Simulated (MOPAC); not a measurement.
**PM6-D3 (COSMO acetone) run of CH2AlCl2N (SMILES [H]/N=[C](\Cl)[AlH][Cl])**

Aim: the energy difference between two shapes of CH2AlCl2N at PM6-D3 (COSMO acetone), from 2 runs. 

The calculation is run with MOPAC 23.2.5.

4 further runs of the same task are left out: 1 that didn't finish, 3 set aside as unsound or not needed.

## 1. The molecule

CH2AlCl2N has 7 atoms, charge 0, and is taken as a singlet. As SMILES, `[H]/N=[C](\Cl)[AlH][Cl]`. The shape comes from a force field and isn't a relaxed structure. This is one conformer, not always the lowest.

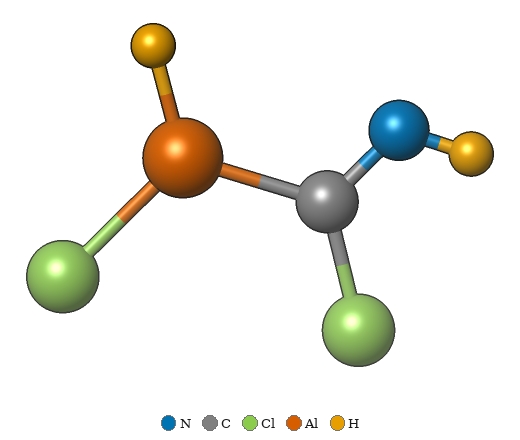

The structure, seen from a chosen angle (nitrogen blue, carbon grey, chlorine green, aluminium orange, hydrogen amber).

## 2. Energy and gradient at PM6-D3 (COSMO acetone)

ch2alcl2n.mop reads:

```
PM6-D3 1SCF DISP EPS=20.5 GRADIENTS AUX(PRECISION=6) THREADS=1
CH2AlCl2N charge 0
N=[C](Cl)[AlH][Cl]
N      0.762600    -1.138500     1.085200
C     -0.169000    -0.316000     0.561000
Cl    -1.754000    -0.078700     1.330600
Al     0.303800     0.644300    -1.119300
Cl    -1.277800     1.974100    -2.023100
H      0.527900    -1.583500     1.950100
H      1.667800     0.430400    -1.830200
```

The run is started by

```bash
$ mopac ch2alcl2n.mop
```

ch2alcl2n.out:

```text
MOPAC v23.2.5
PM6-D3 CALCULATION RESULTS
[...]
           Empirical Formula: C H2 N Cl2 Al  =     7 atoms
      MOLECULAR POINT GROUP   :   Cs
[...]
     SCF FIELD WAS ACHIEVED
[...]
                              SUM =         -9.53747 KCAL/MOL = FINAL HEAT OF FORMATION
          VAN DER WAALS AREA      =        143.98 SQUARE ANGSTROMS
          TOTAL ENERGY            =       -889.66736 EV
          ELECTRONIC ENERGY       =       -731.88227 EV
          CORE-CORE REPULSION     =       -157.78509 EV
          DIELECTRIC ENERGY       =         -0.50831 EV
          COSMO AREA              =        143.98 SQUARE ANGSTROMS
          COSMO VOLUME            =        137.56 CUBIC ANGSTROMS
          GRADIENT NORM           =        189.74260          =       71.71596 PER ATOM
          IONIZATION POTENTIAL    =         10.890890 EV
          HOMO LUMO ENERGIES (EV) =        -10.891 -0.452
          NO. OF FILLED LEVELS    =         14
[...]
                             CARTESIAN COORDINATES
   1    N        0.762600000    -1.138500000     1.085200000
   2    C       -0.169000000    -0.316000000     0.561000000
   3   Cl       -1.754000000    -0.078700000     1.330600000
   4   Al        0.303800000     0.644300000    -1.119300000
   5   Cl       -1.277800000     1.974100000    -2.023100000
   6    H        0.527900000    -1.583500000     1.950100000
   7    H        1.667800000     0.430400000    -1.830200000
           Empirical Formula: C H2 N Cl2 Al  =     7 atoms
      MOLECULAR POINT GROUP   :   Cs
[...]
              NET ATOMIC CHARGES AND DIPOLE CONTRIBUTIONS
  ATOM NO.   TYPE          CHARGE      No. of ELECS.   s-Pop       p-Pop       d-Pop
    1          N          -0.452880        5.4529     1.70400     3.74888
    2          C           0.054855        3.9451     1.27463     2.67051
    3         Cl          -0.202219        7.2022     1.99085     5.20500     0.00637
    4         Al           0.816553        2.1834     0.98669     1.15771     0.03904
    5         Cl          -0.473251        7.4733     1.99202     5.47856     0.00268
    6          H           0.253416        0.7466     0.74658
    7          H           0.003525        0.9965     0.99647
 DIPOLE           X         Y         Z       TOTAL
 POINT-CHG.     4.767    -1.411    -0.954     5.062
 HYBRID        -1.823     0.090     1.313     2.249
 SUM            2.944    -1.321     0.359     3.247
[...]
 * JOB ENDED NORMALLY *
[...]
```

Run time: 0.06 s. Hardware: 1 thread of Arm Neoverse N1, shared host.

## 3. The distorted shape

run.mop reads:

```
PM6-D3 1SCF GRADIENTS DISP EPS=20.5 THREADS=1 AUX(PRECISION=6)
gradient of CH2AlCl2N

N      0.768981    -1.149735     1.087039
C     -0.168785    -0.274703     0.613511
Cl    -1.722175    -0.068723     1.305892
Al     0.287317     0.671342    -1.151616
Cl    -1.308886     1.960838    -2.024731
H      0.521342    -1.569249     1.940064
H      1.646655     0.418321    -1.836381
```

The run is started by

```bash
$ mopac run.mop
```

run.out:

```text
MOPAC v23.2.5
PM6-D3 CALCULATION RESULTS
[...]
           Empirical Formula: C H2 N Cl2 Al  =     7 atoms
      MOLECULAR POINT GROUP   :   Cs
[...]
     SCF FIELD WAS ACHIEVED
[...]
                              SUM =         -5.92595 KCAL/MOL = FINAL HEAT OF FORMATION
          VAN DER WAALS AREA      =        143.48 SQUARE ANGSTROMS
          TOTAL ENERGY            =       -889.51075 EV
          ELECTRONIC ENERGY       =       -734.78796 EV
          CORE-CORE REPULSION     =       -154.72280 EV
          DIELECTRIC ENERGY       =         -0.47878 EV
          COSMO AREA              =        143.48 SQUARE ANGSTROMS
          COSMO VOLUME            =        137.13 CUBIC ANGSTROMS
          GRADIENT NORM           =        214.23450          =       80.97303 PER ATOM
          IONIZATION POTENTIAL    =         10.704668 EV
          HOMO LUMO ENERGIES (EV) =        -10.705 -0.348
          NO. OF FILLED LEVELS    =         14
[...]
                             CARTESIAN COORDINATES
   1    N        0.768981000    -1.149735000     1.087039000
   2    C       -0.168785000    -0.274703000     0.613511000
   3   Cl       -1.722175000    -0.068723000     1.305892000
   4   Al        0.287317000     0.671342000    -1.151616000
   5   Cl       -1.308886000     1.960838000    -2.024731000
   6    H        0.521342000    -1.569249000     1.940064000
   7    H        1.646655000     0.418321000    -1.836381000
           Empirical Formula: C H2 N Cl2 Al  =     7 atoms
      MOLECULAR POINT GROUP   :   Cs
[...]
              NET ATOMIC CHARGES AND DIPOLE CONTRIBUTIONS
  ATOM NO.   TYPE          CHARGE      No. of ELECS.   s-Pop       p-Pop       d-Pop
    1          N          -0.475151        5.4752     1.71533     3.75982
    2          C           0.010315        3.9897     1.27384     2.71585
    3         Cl          -0.139891        7.1399     1.98899     5.14398     0.00692
    4         Al           0.812386        2.1876     0.99151     1.15787     0.03824
    5         Cl          -0.448714        7.4487     1.99150     5.45443     0.00278
    6          H           0.237055        0.7629     0.76294
    7          H           0.003999        0.9960     0.99600
 DIPOLE           X         Y         Z       TOTAL
 POINT-CHG.     3.961    -0.729    -1.284     4.227
 HYBRID        -1.824     0.057     1.371     2.282
 SUM            2.137    -0.671     0.087     2.242
[...]
 * JOB ENDED NORMALLY *
[...]
```

It took 0.06 s on 1 thread of Arm Neoverse N1, shared host.

## 4. Summary of results

At PM6-D3 (COSMO acetone):

| quantity | value |
| --- | --- |
| first shape: total energy | -32.69467 Eh |
| first shape: dipole moment | 3.25 D |
| first shape: HOMO energy | -10.89 eV |
| first shape: LUMO energy | -0.45 eV |
| first shape: HOMO–LUMO gap | 10.44 eV |
| first shape: dispersion energy | -6.14 kJ/mol |
| first shape: heat of formation at this unrelaxed shape | -9.5 kcal/mol |
| first shape: largest force on an atom | 5.868 eV/Å |
| distorted shape: total energy | -32.68892 Eh |
| distorted shape: dipole moment | 2.24 D |
| distorted shape: HOMO energy | -10.71 eV |
| distorted shape: LUMO energy | -0.35 eV |
| distorted shape: HOMO–LUMO gap | 10.36 eV |
| distorted shape: dispersion energy | -6.14 kJ/mol |
| distorted shape: heat of formation at this unrelaxed shape | -5.9 kcal/mol |
| distorted shape: largest force on an atom | 6.608 eV/Å |
| energy change with the atoms displaced | 0.157 eV |

In words: With the atoms displaced the energy rises by 0.16 eV (15.1 kJ/mol). The first shape isn't relaxed at this level, so the change isn't measured from a minimum. The largest force (first shape) is 5.87 eV/Å: the shape isn't a stationary point for this species at this level.
